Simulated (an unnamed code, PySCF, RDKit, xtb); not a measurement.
**GeSiH5ClOF+: a search for the lowest isomer**

Given the formula GeSiH5ClOF+ (charge +1) and nothing else, which arrangement of the atoms is the most stable in the gas at 298.15 K, and what are its properties?

The funnel: GFN2-xTB relaxations, single points with a density functional, relaxations at B3LYP/6-31G*, harmonic vibrations, and a last energy at a higher level. All values are calculated.

7 further runs of the same task are left out: 7 set aside as unsound or not needed.

## Step 1: Candidates

All bonding patterns within simple valence rules are listed by program: one Lewis structure each, at most two rings and one unusual centre or charged pair. O–O, O–halogen and N–halogen bonds and N–N–N chains are not drawn. That gives 12 candidates.

| label | SMILES | spin |
| --- | --- | --- |
| c047 | [F][Ge@H]([Cl])[OH+][SiH3] | singlet |
| c147 | [OH2+][Ge@]([F])([SiH3])[Cl] | singlet |
| c283 | [OH2+][Ge@H]([F])[SiH2]Cl | singlet |
| c343 | F[SiH2][OH+][GeH2][Cl] | singlet |
| c351 | [OH2+][Si@H](F)[GeH2][Cl] | singlet |
| c447 | [OH2+][GeH2][Si@H](F)Cl | singlet |
| c492 | [F][GeH2][OH+][SiH2]Cl | singlet |
| c636 | [OH2+][SiH2][Ge@H]([F])[Cl] | singlet |
| c637 | [OH2+][Si@H](Cl)[GeH2][F] | singlet |
| c717 | F[Si@H](Cl)[OH+][GeH3] | singlet |
| c775 | [OH2+][Ge@H]([Cl])[SiH2]F | singlet |
| c916 | [OH2+][Si@](F)(Cl)[GeH3] | singlet |

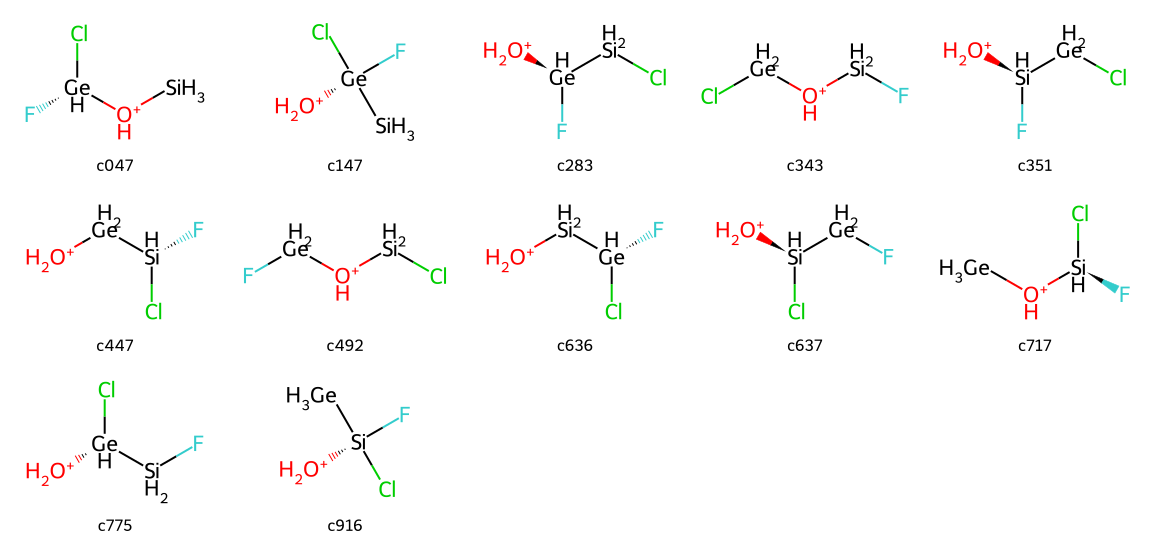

Structural formulas of the candidates.

Candidates are built by distance geometry, with a force field where one applies, in up to four conformers (letters a to d). 10 starts with atoms placed at random are added, to find patterns that the rules miss.

## Step 2: First filter: tight binding

All 38 starts are relaxed the same way. One of them, c492c (enumerated, embedded by distance geometry and UFF), in full:

start.xyz

```xyz
10
c492c
Cl     0.134573     1.557051     1.861956
F     -1.701790    -3.059195     0.105981
Ge    -0.945831    -1.440982    -0.073538
O      0.509080    -1.436008     1.042400
Si     1.242995     0.135673     0.832032
H     -1.916651    -0.345089     0.364442
H     -0.456272    -1.304557    -1.524470
H      1.152010    -2.055958     0.652824
H      1.289792     0.474135    -0.594933
H      2.620626     0.119368     1.323397
```

The run is started by

```console
xtb start.xyz --gfn 2 --opt --chrg 1
```

The program printed, cut to the lines that bear on the results:

```text
* xtb version 6.7.1
[...]
          :  # basis functions                  43          :
[...]
          :  # electrons                        32          :
[...]
          :  Hamiltonian                  GFN2-xTB          :
[...]
          :  net charge                          1          :
          :  unpaired electrons                  0          :
[...]
   *** convergence criteria satisfied after 17 iterations ***
[...]
   *** GEOMETRY OPTIMIZATION CONVERGED AFTER 41 ITERATIONS ***
[...]
   *** convergence criteria satisfied after 3 iterations ***
[...]
         ::                     SUMMARY                     ::
         :::::::::::::::::::::::::::::::::::::::::::::::::::::
         :: total energy             -19.266128079118 Eh    ::
         :: gradient norm              0.000598373209 Eh/a0 ::
         :: HOMO-LUMO gap              5.316974617041 eV    ::
         ::.................................................::
         :: SCC energy               -19.331937361373 Eh    ::
         :: -> isotropic ES            0.118342241876 Eh    ::
         :: -> anisotropic ES         -0.001455946413 Eh    ::
         :: -> anisotropic XC         -0.006528192114 Eh    ::
         :: -> dispersion             -0.006087084813 Eh    ::
         :: repulsion energy           0.065809282254 Eh    ::
         :: add. restraining           0.000000000000 Eh    ::
         :: total charge               1.000000000000 e     ::
         :::::::::::::::::::::::::::::::::::::::::::::::::::::
[...]
        16        2.0000           -0.6105246             -16.6132 (HOMO)
        17                         -0.4151294             -11.2962 (LUMO)
[...]
          | TOTAL ENERGY              -19.266128079118 Eh   |
          | GRADIENT NORM               0.000598373209 Eh/α |
          | HOMO-LUMO GAP               5.316974617041 eV   |
           -------------------------------------------------
[...]
```

## Step 3: What the search left

38 of the 38 relaxations converged; 3 ended on a minimum already found. 35 distinct structures remain, the lowest 22 here:

| label | start | SMILES after | spin | energy (kcal/mol) | note |
| --- | --- | --- | --- | --- | --- |
| c800 | random | [H][H].[OH][Ge][Cl][SiH2][F] ‡ | singlet | -9.1 | fell apart |
| c343b | drawn | F[SiH2][OH+][GeH2][Cl] | singlet | 0.0 |  |
| c343a | drawn | F[SiH2][OH+][GeH2][Cl] | singlet | 2.7 |  |
| c111 | random | [FH].[OH][Ge][Cl][SiH3] ‡ | singlet | 6.5 | fell apart |
| c670 | random | [OH2][Ge][F].[SiH3][Cl] ‡ | singlet | 7.4 | fell apart |
| c009 | random | [Cl][SiH2][O][Ge].[FH].[H][H] ‡ | singlet | 11.3 | fell apart |
| c717a | drawn | F[Si@H](Cl)[OH+][GeH3] | singlet | 16.2 |  |
| c047b | drawn | [F][Ge@H]([Cl])[OH+][SiH3] | singlet | 16.8 |  |
| c717b | drawn | F[Si@H](Cl)[OH+][GeH3] | singlet | 16.9 |  |
| c047a | drawn | [F][Ge@H]([Cl])[OH+][SiH3] | singlet | 17.4 |  |
| c047c | drawn | [F][Ge@H]([Cl])[OH+][SiH3] | singlet | 17.6 |  |
| c147a | drawn | [F][Ge]([SiH3])[Cl].[OH2] ‡ | singlet | 17.6 | loosely bound |
| c775a | drawn | [F][SiH2][GeH][Cl].[OH2] ‡ | singlet | 18.7 | loosely bound |
| c492c | drawn | [F][GeH2][OH+][SiH2]Cl | singlet | 20.4 |  |
| c492b | drawn | [F][GeH2][OH+][SiH2]Cl | singlet | 21.6 |  |
| c492d | drawn | [F][GeH2][OH+][SiH2]Cl | singlet | 23.0 |  |
| c492a | drawn | [F][GeH2][OH+][SiH2]Cl | singlet | 23.3 |  |
| c283b | drawn | [F][GeH][SiH2][Cl].[OH2] ‡ | singlet | 28.9 | loosely bound |
| c283c | drawn | [F][GeH][SiH2][Cl].[OH2] ‡ | singlet | 28.9 | loosely bound |
| c283a | drawn | [F][GeH][SiH2][Cl].[OH2] ‡ | singlet | 29.0 | loosely bound |
| c351c | drawn | [OH2+][Si@H](F)[GeH2][Cl] | singlet | 30.0 |  |
| c032 | random | [H][H].[OH][SiH][Ge]([F])[ClH] ‡ | singlet | 30.9 | fell apart |

‡ marks the bonded skeleton alone, with all bonds drawn single: no Lewis structure was assigned that passes a check against the bond lengths.

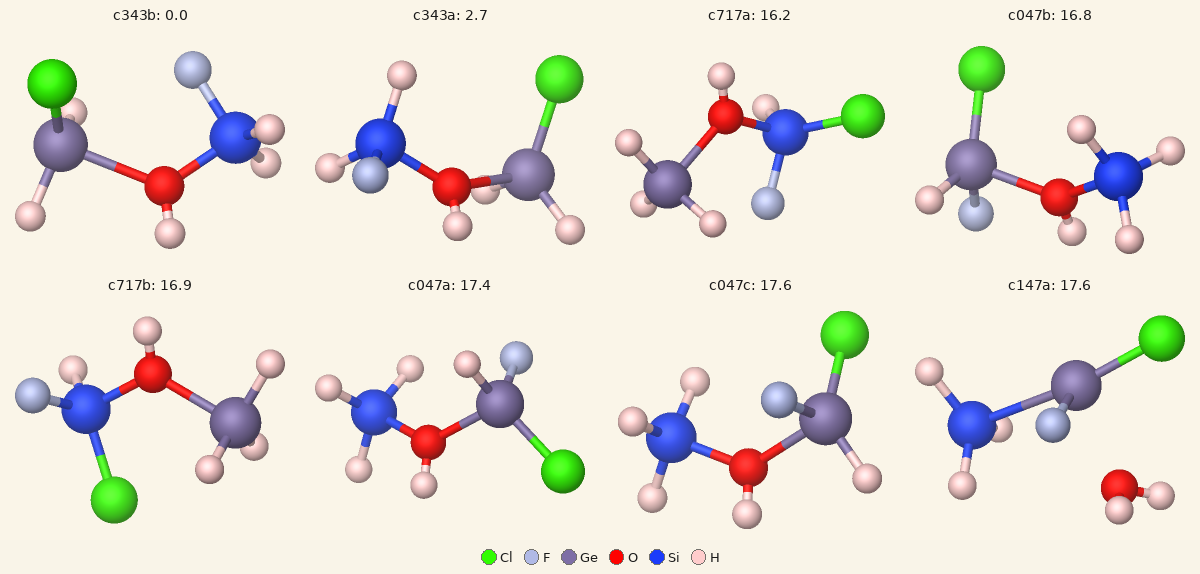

The 8 lowest minima that did not fall apart, with their GFN2-xTB energies in kcal/mol.

## Step 4: Screening with a density functional

A choice of the minima (the low ones first, few conformers of a pattern, up to a cap) and the lowest that fell apart get a single point at r2SCAN-D4/def2-SVP on the tight-binding geometry, and one at HF/STO-3G for comparison. The lowest singlets are also tried as triplets at the same geometry (label ending in t). Within 25 kcal/mol but not screened, among others: c047c, c492d, c492a. The first, c343b:

input.yaml

```yaml
crystal:
  periodic: [false, false, false]
  atoms:
    - {symbol: Cl, position_ang: [-2.426651, 2.466186, 0.818703]}
    - {symbol: F, position_ang: [-2.856397, -0.123567, -1.474935]}
    - {symbol: Ge, position_ang: [-2.186269, 0.525120, 1.382013]}
    - {symbol: O, position_ang: [-0.859389, -0.313967, -0.134110]}
    - {symbol: Si, position_ang: [-1.359349, -0.619401, -1.737041]}
    - {symbol: H, position_ang: [-0.682265, 0.340205, -2.579319]}
    - {symbol: H, position_ang: [-1.363585, -2.056173, -1.898114]}
    - {symbol: H, position_ang: [0.050294, -0.507684, 0.109388]}
    - {symbol: H, position_ang: [-1.173719, 0.228867, 2.472442]}
    - {symbol: H, position_ang: [-3.287174, -0.468539, 1.116360]}
basis:
  gaussian:
    orbitals: def2-SVP
total_charge: 1
hamiltonian:
  xc: r2scan
  dispersion: d4
scf:
  lower_state_search: "off"
output: {orbitals: {seedname: orbitals}}
```

The run is started by

```console
dft run input.yaml --threads 2 --pin off --max-ram 4350MiB --events-out events.jsonl --progress --plain --runs-dir runs
```

The program printed, cut to the lines that bear on the results:

```text
Warning: RAYON_NUM_THREADS=2 ignored (pool sized by the plan → 2); use --threads N
Functional definition: r2SCAN
  name "r2SCAN"
[...]
1323 factors; their error is unknown
[...]
mean field -81738.80136123 eV, -3003.8455454756 hartree, gradient 1.1e-6 eV, S^2 0.000000; 0 other end points of the search recorded, 0 dependent functions left out
reference -81738.80137166 eV, -3003.8455458591 hartree; 42, 42 occupied and 79, 79 virtual orbitals, 1323 factors
Total energy: -81738.85784414 eV, -3003.8476211843 hartree
Checks for a lower state left out: stability, starts, cluster_reference, orbital_swaps, neighbouring_geometries, increment
```

It took 1.3 s on 2 threads of Intel Xeon 6975P-C (Granite Rapids), shared host; peak memory 0.17 GiB.

Relative energies in kcal/mol, each column from its lowest structure that stays in one piece:

| label | SMILES | spin | GFN2-xTB | HF/STO-3G | r2SCAN-D4/def2-SVP |
| --- | --- | --- | --- | --- | --- |
| c717a | F[Si@H](Cl)[OH+][GeH3] | singlet | 16.2 | 4.1 | 0.0 |
| c717b | F[Si@H](Cl)[OH+][GeH3] | singlet | 16.9 | 0.0 | 0.1 |
| c343a | F[SiH2][OH+][GeH2][Cl] | singlet | 2.7 | 8.0 | 11.8 |
| c343b | F[SiH2][OH+][GeH2][Cl] | singlet | 0.0 | 15.3 | 11.9 |
| c492b | [F][GeH2][OH+][SiH2]Cl | singlet | 21.6 | 8.8 | 19.5 |
| c492c | [F][GeH2][OH+][SiH2]Cl | singlet | 20.4 | 11.7 | 20.5 |
| c047a | [F][Ge@H]([Cl])[OH+][SiH3] | singlet | 17.4 | 12.7 | 28.4 |
| c047b | [F][Ge@H]([Cl])[OH+][SiH3] | singlet | 16.8 | 13.2 | 28.6 |
| c775a | [F][SiH2][GeH][Cl].[OH2] ‡ | singlet | 18.7 | 40.4 | 30.2 |
| c800 | [H][H].[OH][Ge][Cl][SiH2][F] ‡ | singlet | -9.1 | 73.7 | 39.3 |
| c147a | [F][Ge]([SiH3])[Cl].[OH2] ‡ | singlet | 17.6 | 66.6 | 48.3 |
| c717at | F[Si@H](Cl)[OH+][GeH3] | triplet | – | – | 150.0 |
| c343at | F[SiH2][OH+][GeH2][Cl] | triplet | – | – | 151.0 |

‡ marks the bonded skeleton alone, with all bonds drawn single: no Lewis structure was assigned that passes a check against the bond lengths.

Measured from c717a, GFN2-xTB misplaces c147a by 47 kcal/mol against r2SCAN-D4/def2-SVP, so minima dropped on its energies alone could hide the lowest isomer.

## Step 5: A second chance for lost patterns

Some ordinary bonding patterns rearranged or fell apart under GFN2-xTB. Their starts are relaxed at r2SCAN-D4/def2-SVP instead (label ending in r). The first, c147ar:

input.yaml

```yaml
crystal:
  periodic: [false, false, false]
  atoms:
    - {symbol: Cl, position_ang: [-2.163141, 0.579981, 1.019100]}
    - {symbol: F, position_ang: [0.898969, 0.848410, 0.101727]}
    - {symbol: Ge, position_ang: [-0.565304, 0.045268, -0.350843]}
    - {symbol: O, position_ang: [-1.060691, 0.527831, -1.992992]}
    - {symbol: Si, position_ang: [-0.305966, -2.271489, -0.278068]}
    - {symbol: H, position_ang: [-1.837885, -0.020154, -2.246868]}
    - {symbol: H, position_ang: [-0.343191, 0.109123, -2.585430]}
    - {symbol: H, position_ang: [0.787497, -2.641519, -1.209203]}
    - {symbol: H, position_ang: [-1.529706, -2.922532, -0.624868]}
    - {symbol: H, position_ang: [0.103570, -2.645725, 1.094353]}
basis:
  gaussian: {orbitals: def2-SVP}
total_charge: 1
hamiltonian: {xc: {name: r2SCAN}, dispersion: d4}
scf: {lower_state_search: off}
relax: {f_tol: 0.01}
output: {orbitals: {seedname: orbitals}}
```

The run is started by

```console
dft run input.yaml --threads 2 --pin off --max-ram 4350MiB --events-out events.jsonl --progress --plain --runs-dir runs
```

The program printed, cut to the lines that bear on the results:

```text
Warning: RAYON_NUM_THREADS=2 ignored (pool sized by the plan → 2); use --threads N
[...]
Functional definition: r2SCAN
  name "r2SCAN"
[...]
1323 factors; their error is unknown
[...]
mean field -81736.70638081 eV, -3003.7685563652 hartree, gradient 5.1e-6 eV, S^2 0.000000; 0 other end points of the search recorded, 0 dependent functions left out
[...]
reference -81736.70639047 eV, -3003.7685567203 hartree; 42, 42 occupied and 79, 79 virtual orbitals, 1323 factors
[...]
Atom 6 at    -0.423991     0.864970    -2.519282 Å, force    -0.004602    -0.000190    -0.000989 eV/Å
Atom 7 at     0.930007    -2.800525    -1.054732 Å, force    -0.000225    -0.001178    -0.000172 eV/Å
Atom 8 at    -1.489670    -3.177239    -0.532133 Å, force     0.000155     0.000688     0.001144 eV/Å
Atom 9 at     0.145956    -2.817115     1.327433 Å, force     0.000487    -0.000832    -0.000927 eV/Å
Dipole moment:    -0.198492    -0.411857    -0.877959 e Å
Checks for a lower state left out: stability, starts, cluster_reference, orbital_swaps, neighbouring_geometries, increment
```

Run time: 28 s. Hardware: 2 threads of Intel Xeon 6975P-C (Granite Rapids), shared host; peak memory 0.19 GiB.

Energies at r2SCAN-D4/def2-SVP after that relaxation, from the lowest structure of the screen (which was not relaxed at this level):

| label | SMILES | spin | energy (kcal/mol) |
| --- | --- | --- | --- |
| c147ar | [OH2+][Ge@]([F])([SiH3])[Cl] | singlet | 29.3 |
| c775ar | [OH2+][Ge@H]([Cl])[SiH2]F | singlet | 23.1 |

(Continued in part 2 of 3.)
